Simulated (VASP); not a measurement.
# Ni(110): what the settings do to the work function, part 5 of 6

How far does the level below the vacuum of Ni(110) depend on the numerical settings, and how far on the functional?

VASP 6.6.1, plane waves and PAW; the level of theory is named at each step.

Still holding for the runs below: The magnetic state follows from one typed start and may not be the lowest.

So far, highest filled level below the vacuum (eV): step 2 (the base run) 4.51; step 11 (a lower cutoff, ENCUT 210) 4.62; step 12 (a lower cutoff, ENCUT 280) 4.51; step 13 (another smearing width, SIGMA 0.02) 4.50; step 14 (another smearing width, SIGMA 0.4) 4.51.

**16. Another level, functional LDA, disp none**

This step: LDA, spin-polarised from a ferromagnetic start; plane waves and PAW (Ni) (VASP 6.6.1).

Beside the numerical settings stands the choice of exchange and correlation.

The input, INCAR:

```
SYSTEM = Ni
PREC = Normal
ENCUT = 350
EDIFF = 1E-06
NELM = 120
ISMEAR = 1
SIGMA = 0.1
LREAL = .FALSE.
ALGO = Normal
GGA = CA
NBANDS = 51
ISPIN = 2
MAGMOM = 1 1 1 1 1 1 1
LASPH = .TRUE.
LMAXMIX = 4
LORBIT = 11
LWAVE = .FALSE.
LCHARG = .FALSE.
KPAR = 4
IDIPOL = 3
LDIPOL = .TRUE.
DIPOL = 0.5 0.5 0.5
LVHAR = .TRUE.
LVACPOTAV = .TRUE.
```

The input, POSCAR:

```
Ni
1.0
    3.5200000000      0.0000000000      0.0000000000
    0.0000000000      2.4890158698      0.0000000000
    0.0000000000      0.0000000000     25.4670476093
Ni
7
Direct
    0.0000000000      0.0000000000      0.3533978551
    0.5000000000      0.5000000000      0.4022652367
    0.0000000000      0.0000000000      0.4511326184
    0.5000000000      0.5000000000      0.5000000000
    0.0000000000      0.0000000000      0.5488673816
    0.5000000000      0.5000000000      0.5977347633
    0.0000000000      0.0000000000      0.6466021449
```

The input, KPOINTS:

```
Automatic mesh
0
Gamma
7 10 1
0 0 0
```

PAW data sets: Ni (PBE family, release 64).

On the command line:

```
$ mpirun -np 4 vasp_std
```

What it wrote:

```text
[banner, memory and clock lines left out]
running    4 mpi-ranks, on    1 nodes
 distrk:  each k-point on    1 cores,    4 groups
 distr:  one band on    1 cores,    1 groups

 POSCAR found type information on POSCAR Ni
 POSCAR found :  1 types and       7 ions
|                                                                             |
|               ----> ADVICE to this user running VASP <----                  |
|                                                                             |
|     You enforced a specific xc type in the INCAR file but a different       |
|     [... a line on the potential file left out ...]
|     I HOPE YOU KNOW WHAT YOU ARE DOING!                                     |
|                                                                             |

 LDA part: xc-table for (Slater(with rela. corr.)+CA(PZ))
 , standard interpolation
 POSCAR, INCAR and KPOINTS ok, starting setup
 FFT: planning ... GRIDC
 FFT: planning ... GRID_SOFT
 FFT: planning ... GRID
 WAVECAR not read
 entering main loop
       N       E                     dE             d eps       ncg     rms          rms(c)
DAV:   1     0.432790879717E+03    0.43279E+03   -0.24624E+04  4904   0.110E+03
DAV:   2    -0.168978720818E+02   -0.44969E+03   -0.42591E+03  4930   0.286E+02
DAV:   3    -0.504136486233E+02   -0.33516E+02   -0.31662E+02  5302   0.110E+02
DAV:   4    -0.509859766706E+02   -0.57233E+00   -0.57102E+00  5453   0.165E+01
DAV:   5    -0.510002895552E+02   -0.14313E-01   -0.14312E-01  7573   0.155E+00    0.273E+01
DAV:   6    -0.547621507844E+02   -0.37619E+01   -0.83473E+01  5600   0.139E+02    0.441E+01
DAV:   7    -0.525312313129E+02    0.22309E+01   -0.10195E+02  5520   0.137E+02    0.322E+01
DAV:   8    -0.445708677855E+02    0.79604E+01   -0.12280E+01  6738   0.663E+01    0.217E+01
DAV:   9    -0.435033333150E+02    0.10675E+01   -0.16659E+01  5668   0.719E+01    0.173E+01
DAV:  10    -0.429676948983E+02    0.53564E+00   -0.59152E+00  6600   0.392E+01    0.141E+01
DAV:  11    -0.425671422883E+02    0.40055E+00   -0.26276E+00  5594   0.332E+01    0.102E+01
DAV:  12    -0.425246635928E+02    0.42479E-01   -0.22025E+00  5668   0.218E+01    0.920E+00
DAV:  13    -0.424710718784E+02    0.53592E-01   -0.50230E-01  6327   0.883E+00    0.542E+00
DAV:  14    -0.424621152892E+02    0.89566E-02   -0.22119E-01  6047   0.653E+00    0.481E+00
DAV:  15    -0.424048254654E+02    0.57290E-01   -0.12861E-01  6594   0.652E+00    0.152E+00
DAV:  16    -0.424098616026E+02   -0.50361E-02   -0.30004E-02  6781   0.165E+00    0.114E+00
DAV:  17    -0.424406596489E+02   -0.30798E-01   -0.18962E-02  5322   0.153E+00    0.119E+00
DAV:  18    -0.424577781145E+02   -0.17118E-01   -0.13669E-02  5361   0.176E+00    0.114E+00
DAV:  19    -0.424769739194E+02   -0.19196E-01   -0.41537E-03  5140   0.426E-01    0.131E+00
DAV:  20    -0.424864319240E+02   -0.94580E-02   -0.12797E-02  5216   0.175E+00    0.765E-01
DAV:  21    -0.424865139073E+02   -0.81983E-04   -0.41465E-03  5476   0.959E-01    0.234E-01
DAV:  22    -0.424871649802E+02   -0.65107E-03   -0.15129E-03  6544   0.484E-01    0.381E-01
DAV:  23    -0.424874863015E+02   -0.32132E-03   -0.75569E-04  5093   0.413E-01    0.154E-01
DAV:  24    -0.424880232975E+02   -0.53700E-03   -0.22403E-04  5339   0.279E-01    0.474E-02
DAV:  25    -0.424883469076E+02   -0.32361E-03   -0.10402E-04  5196   0.761E-02    0.705E-02
DAV:  26    -0.424886429798E+02   -0.29607E-03   -0.38602E-05  5092   0.969E-02    0.331E-02
DAV:  27    -0.424889235811E+02   -0.28060E-03   -0.49625E-05  5220   0.727E-02    0.803E-02
DAV:  28    -0.424890690110E+02   -0.14543E-03   -0.24019E-05  5051   0.600E-02    0.478E-02
DAV:  29    -0.424891208042E+02   -0.51793E-04   -0.49152E-06  4520   0.187E-02    0.321E-02
DAV:  30    -0.424891618902E+02   -0.41086E-04   -0.32732E-06  3694   0.208E-02    0.128E-02
DAV:  31    -0.424891846329E+02   -0.22743E-04   -0.24773E-06  3881   0.134E-02    0.562E-03
DAV:  32    -0.424891938074E+02   -0.91745E-05   -0.10145E-06  3414   0.968E-03    0.778E-03
DAV:  33    -0.424891973807E+02   -0.35733E-05   -0.74354E-07  3462   0.867E-03    0.271E-03
DAV:  34    -0.424891983554E+02   -0.97472E-06   -0.25439E-07  3422   0.540E-03
 [... a notice as in an earlier step ...]

   1 F= -.42489198E+02 E0= -.42490584E+02  d E =0.415548E-02  mag=     4.8570
```

It took 40 s on 4 MPI ranks of Intel Xeon 6975P-C (Granite Rapids), shared host; peak memory 1.2 GiB; 2.6 min of CPU time.

From OUTCAR (step 16):

```text
   NELECT =      70.0000    total number of electrons

 E-fermi :  -0.1462

 spin component 1
 k-point     1 :       0.0000    0.0000    0.0000
  band No.  band energies     occupation
    ...
     35      -0.7803      1.00000
     36      -0.7087      1.00000
     37      -0.7077      1.00000
     38      -0.5735      1.00000
     39      -0.4346      1.00018
     40       1.0414     -0.00000
     41       2.9899      0.00000
     42       3.1430      0.00000
     43       4.4301      0.00000
     44       5.0330      0.00000
    ...

 k-point     2 :       0.1429    0.0000    0.0000
  band No.  band energies     occupation
    ...
     35      -0.8049      1.00000
     36      -0.7635      1.00000
     37      -0.6474      1.00000
     38      -0.6234      1.00000
     39      -0.4095      1.00063
     40       1.1144     -0.00000
     41       1.8834      0.00000
     42       3.0231      0.00000
     43       3.6237      0.00000
     44       4.5948      0.00000
    ...

  Total      -10.9257802    -10.7495148     -8.6136679     -0.0000000      0.0000000      0.0000000
  in kB      -78.4538235    -77.1881295    -61.8514344     -0.0000000      0.0000000      0.0000000
  external PRESSURE =     -72.4977958 kB  Pullay stress =       0.0000000 kB

 POSITION                                       TOTAL-FORCE (eV/Angst)
 -----------------------------------------------------------------------------------
      0.00000      0.00000      9.00000         0.000000      0.000000      1.361599
      1.76000      1.24451     10.24451         0.000000      0.000000     -0.306624
      0.00000      0.00000     11.48902         0.000000      0.000000     -0.101322
      1.76000      1.24451     12.73352         0.000000      0.000000      0.000000
      0.00000      0.00000     13.97803         0.000000      0.000000      0.101322
      1.76000      1.24451     15.22254         0.000000      0.000000      0.306624
      0.00000      0.00000     16.46705         0.000000     -0.000000     -1.361599
 -----------------------------------------------------------------------------------
    total drift:                                0.000000      0.000000      0.000000

  FREE ENERGIE OF THE ION-ELECTRON SYSTEM (eV)
  ---------------------------------------------------
  free  energy   TOTEN  =       -42.4891983554 eV

  energy  without entropy=      -42.4933538324  energy(sigma->0) =      -42.49058351

 vacuum level on the upper side and lower side of the slab         4.774         4.774

 magnetization (x)
# of ion       s       p       d       tot
------------------------------------------
    1        0.002  -0.010   0.764   0.756
    2       -0.005  -0.019   0.715   0.691
    3       -0.004  -0.018   0.699   0.677
    4       -0.005  -0.018   0.652   0.629
    5       -0.004  -0.018   0.699   0.677
    6       -0.005  -0.019   0.715   0.691
    7        0.002  -0.010   0.764   0.756
--------------------------------------------------
tot         -0.020  -0.110   5.009   4.879

[... 9 parts as in an earlier step ...]

[... 14 further parts left out ...]
```

The PAW data sets were made with PBE, though LDA sets exist; this is a small mismatch.

Numbers from this step:

- electronic cycles: 34
- free energy (TOTEN): -42.49 eV
- energy at zero smearing: -42.49 eV
- Fermi energy: -0.1462 eV
- moment of the cell, from the last line of the log: 4.86 μB
- vacuum levels: 4.774, 4.774 eV
- work functions of the upper and lower face: 4.920, 4.920 eV
- highest filled level below the vacuum: 4.920 eV

Spin moment in the PAW sphere by atom:

| atom | spin moment in the PAW sphere (μB) |
| --- | --- |
| Ni1 | 0.756 |
| Ni2 | 0.691 |
| Ni3 | 0.677 |
| Ni4 | 0.629 |
| Ni5 | 0.677 |
| Ni6 | 0.691 |
| Ni7 | 0.756 |

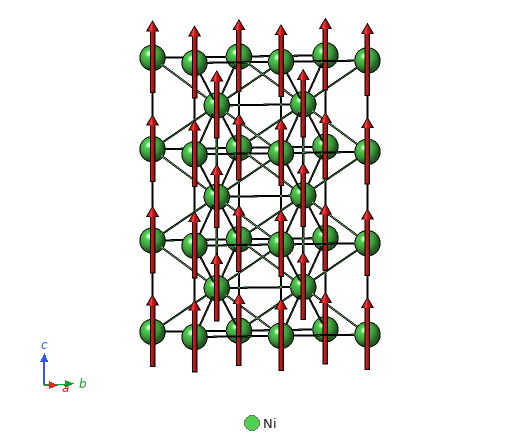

Spin moment in the PAW sphere as arrows, the longest 0.756 μB. Up and down stand for the sign. Arrows give size and sign along the axis of quantisation, drawn up and down the page. 1×2×1 cells are drawn. Some periodic images of atoms are drawn too.

Force by atom:

| atom | x (eV/Å) | y (eV/Å) | z (eV/Å) | size |
| --- | --- | --- | --- | --- |
| Ni1 | 0.00 | 0.00 | 1.36 | 1.36 |
| Ni2 | 0.00 | 0.00 | -0.31 | 0.31 |
| Ni3 | 0.00 | 0.00 | -0.10 | 0.10 |
| Ni4 | 0.00 | 0.00 | 0.00 | 0.00 |
| Ni5 | 0.00 | 0.00 | 0.10 | 0.10 |
| Ni6 | 0.00 | 0.00 | 0.31 | 0.31 |
| Ni7 | 0.00 | 0.00 | -1.36 | 1.36 |

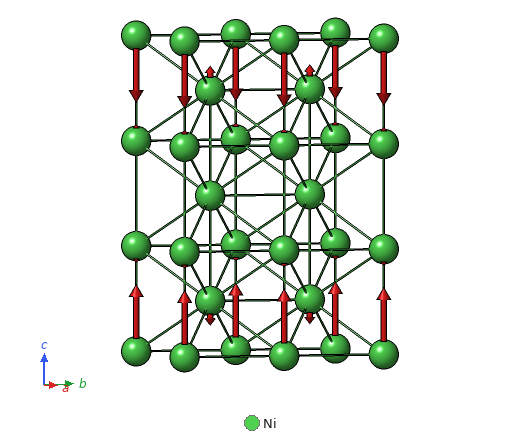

Force as arrows, the longest 1.36 eV/Å. 1×2×1 cells are drawn. Some periodic images of atoms are drawn too.

Against the base run its depth below the vacuum changes by +0.41 eV.

**17. Another level, functional PBEsol, disp none**

This step: PBEsol, spin-polarised from a ferromagnetic start; plane waves and PAW (Ni) (VASP 6.6.1).

INCAR, as its differences from that of step 16:

```diff
@@ -9,3 +9,3 @@
 ALGO = Normal
-GGA = CA
+GGA = PS
 NBANDS = 51
```

POSCAR is that of step 16.

KPOINTS is that of step 16.

On the command line:

```
$ mpirun -np 4 vasp_std
```

What it wrote:

```text
[banner, memory and clock lines left out]
running    4 mpi-ranks, on    1 nodes
[...]
[... a notice as in an earlier step ...]

 LDA part: xc-table for (Slater+PW92), standard interpolation
 POSCAR, INCAR and KPOINTS ok, starting setup
[...]
entering main loop
       N       E                     dE             d eps       ncg     rms          rms(c)
DAV:   1     0.432718448397E+03    0.43272E+03   -0.24598E+04  4896   0.110E+03
DAV:   2    -0.143713732900E+02   -0.44709E+03   -0.42306E+03  4933   0.286E+02
DAV:   3    -0.470417896736E+02   -0.32670E+02   -0.30868E+02  5280   0.108E+02
DAV:   4    -0.475947566013E+02   -0.55297E+00   -0.55170E+00  5496   0.161E+01
[...]
DAV:  39    -0.397884946826E+02   -0.63460E-05   -0.13451E-07  3371   0.463E-03    0.138E-03
DAV:  40    -0.397884965676E+02   -0.18850E-05   -0.60300E-08  3275   0.165E-03    0.630E-04
DAV:  41    -0.397884972318E+02   -0.66421E-06   -0.87710E-09  3148   0.972E-04
 [... a notice as in an earlier step ...]

   1 F= -.39788497E+02 E0= -.39789651E+02  d E =0.346041E-02  mag=     4.9265
```

The job ended after 52 s (4 MPI ranks; peak memory 1.2 GiB).

Parts of OUTCAR (step 17):

```text
  Total       -7.9259586     -7.4291304     -6.0075219     -0.0000000      0.0000000      0.0000000
  in kB      -56.9132585    -53.3457264    -43.1377027     -0.0000000      0.0000000      0.0000000
  external PRESSURE =     -51.1322292 kB  Pullay stress =       0.0000000 kB

 POSITION                                       TOTAL-FORCE (eV/Angst)
 -----------------------------------------------------------------------------------
      0.00000      0.00000      9.00000         0.000000      0.000000      1.057704
      1.76000      1.24451     10.24451         0.000000      0.000000     -0.366060
      0.00000      0.00000     11.48902         0.000000     -0.000000     -0.108247
      1.76000      1.24451     12.73352         0.000000      0.000000     -0.000000
      0.00000      0.00000     13.97803         0.000000      0.000000      0.108247
      1.76000      1.24451     15.22254         0.000000      0.000000      0.366060
      0.00000      0.00000     16.46705         0.000000      0.000000     -1.057704
 -----------------------------------------------------------------------------------
    total drift:                                0.000000      0.000000      0.000000

  FREE ENERGIE OF THE ION-ELECTRON SYSTEM (eV)
  ---------------------------------------------------
  free  energy   TOTEN  =       -39.7884972318 eV

  energy  without entropy=      -39.7919576410  energy(sigma->0) =      -39.78965070

 magnetization (x)
# of ion       s       p       d       tot
------------------------------------------
    1       -0.000  -0.015   0.791   0.776
    2       -0.006  -0.025   0.739   0.708
    3       -0.006  -0.024   0.722   0.691
    4       -0.007  -0.024   0.673   0.643
    5       -0.006  -0.024   0.722   0.691
    6       -0.006  -0.025   0.739   0.708
    7       -0.000  -0.015   0.791   0.776
--------------------------------------------------
tot         -0.032  -0.152   5.176   4.993

[... 2 parts as in an earlier step ...]

[... 1 further part left out ...]
[key lines of the parts left out:]
E-fermi :   0.1491
```

The PAW data sets were made with PBE, which is usual practice but a small mismatch for other functionals.

Against the base run its depth below the vacuum changes by +0.11 eV.

**18. Another level, functional RPBE, disp none**

This step: RPBE, spin-polarised from a ferromagnetic start; plane waves and PAW (Ni) (VASP 6.6.1).

INCAR, as its differences from that of step 17:

```diff
@@ -9,3 +9,3 @@
 ALGO = Normal
-GGA = PS
+GGA = RP
 NBANDS = 51
```

POSCAR is that of step 17.

KPOINTS is that of step 17.

On the command line:

```
$ mpirun -np 4 vasp_std
```

What it wrote:

```text
[... set-up lines as in an earlier step ...]
 entering main loop
       N       E                     dE             d eps       ncg     rms          rms(c)
DAV:   1     0.435110329498E+03    0.43511E+03   -0.24646E+04  4896   0.110E+03
DAV:   2    -0.622581870991E+01   -0.44134E+03   -0.41747E+03  4933   0.285E+02
DAV:   3    -0.377645277642E+02   -0.31539E+02   -0.29847E+02  5285   0.106E+02
DAV:   4    -0.382916521549E+02   -0.52712E+00   -0.52599E+00  5466   0.156E+01
[...]
DAV:  42    -0.324302406375E+02   -0.35454E-05   -0.53624E-08  3374   0.157E-03    0.923E-04
DAV:  43    -0.324302422685E+02   -0.16310E-05   -0.20685E-08  3251   0.119E-03    0.292E-04
DAV:  44    -0.324302428659E+02   -0.59741E-06   -0.71666E-09  3246   0.614E-04
 [... a notice as in an earlier step ...]

   1 F= -.32430243E+02 E0= -.32431682E+02  d E =0.431717E-02  mag=     4.9169
```

The job ended after 56 s (4 MPI ranks; peak memory 1.3 GiB).

Parts of OUTCAR (step 18):

```text
  Total       -1.0592772     -0.0866052     -0.1405437     -0.0000000      0.0000000      0.0000000
  in kB       -7.6062617     -0.6218787     -1.0091900     -0.0000000      0.0000000      0.0000000
  external PRESSURE =      -3.0791101 kB  Pullay stress =       0.0000000 kB

 POSITION                                       TOTAL-FORCE (eV/Angst)
 -----------------------------------------------------------------------------------
      0.00000      0.00000      9.00000         0.000000      0.000000      0.376300
      1.76000      1.24451     10.24451         0.000000      0.000000     -0.517186
      0.00000      0.00000     11.48902         0.000000      0.000000     -0.125008
      1.76000      1.24451     12.73352         0.000000      0.000000      0.000000
      0.00000      0.00000     13.97803         0.000000      0.000000      0.125008
      1.76000      1.24451     15.22254         0.000000      0.000000      0.517186
      0.00000      0.00000     16.46705         0.000000      0.000000     -0.376300
 -----------------------------------------------------------------------------------
    total drift:                                0.000000      0.000000      0.000000

  FREE ENERGIE OF THE ION-ELECTRON SYSTEM (eV)
  ---------------------------------------------------
  free  energy   TOTEN  =       -32.4302428659 eV

  energy  without entropy=      -32.4345600385  energy(sigma->0) =      -32.43168192

 magnetization (x)
# of ion       s       p       d       tot
------------------------------------------
    1       -0.001  -0.018   0.796   0.777
    2       -0.007  -0.029   0.748   0.711
    3       -0.008  -0.028   0.730   0.694
    4       -0.008  -0.028   0.683   0.648
    5       -0.008  -0.028   0.730   0.694
    6       -0.007  -0.029   0.748   0.711
    7       -0.001  -0.018   0.796   0.777
--------------------------------------------------
tot         -0.040  -0.179   5.232   5.013

[... 2 parts as in an earlier step ...]

[... 1 further part left out ...]
[key lines of the parts left out:]
E-fermi :   0.4609
```

Against the base run its depth below the vacuum changes by -0.19 eV.

(Part 5 of 6 ends here.)

[Lines on the potential files, build, host, timing and source positions are cut from VASP's logs without a mark.]

[Logs are printed without paths, hosts, clocks, repeated set-up lines and the standing remarks that a program may print on its own settings, such as how far it seeks lower states.]

[Hosts, paths, dates, database ids (printed as entryN), source tags and the programs' standing remarks are cut or masked in the printed files.]

[Runs that stopped without an error message from VASP are left out.]

[In band tables of VASP the shares of atoms and orbitals are scaled to a sum of 1 inside the atoms' spheres.]
